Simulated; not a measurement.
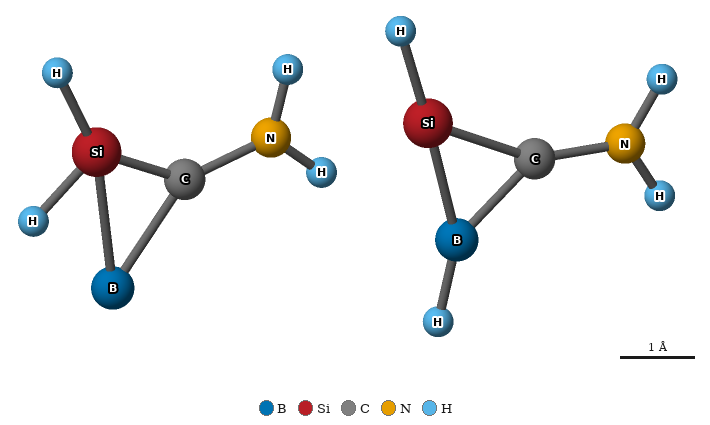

Two geometries of CH₄BNSi, drawn at one scale. One is the start of a relaxation, the other its converged end. Style: ball-and-stick. Shown at a tilt.

Level of theory: RKS PBE-D4/def2-SVP. Settings: force threshold 0.03 eV/Å; at most 250 steps.

Which one is relaxed?

Answer. The right one is the relaxed one. After 16 geometry steps the energy has fallen by 136.8 kcal/mol. Largest force component: 14 eV/Å at the start, 0.02 eV/Å at the end. The atom that moves furthest after the best rigid fit is an H atom (1.80 Å). Largest moves by element: H 1.80 Å, B 0.77 Å, Si 0.61 Å, C 0.33 Å, N 0.09 Å. Among the contacts that change: H–Si 1.275 → 3.007 Å, B–H 1.694 → 1.208 Å, C–Si 1.462 → 1.786 Å, B–C 1.784 → 1.529 Å. New bonds form, among them: B–H (1.69 → 1.21 Å). Bonds break, among them: H–Si (1.27 → 3.01 Å). Bond angles that change, for instance: Si–B–C 43.4° → 62.3°, Si–C–N 136.7° → 153.3°, B–Si–H 162.4° → 177.6°. The run took 26 s on 2 threads of Arm Neoverse V1, with other jobs on the host.
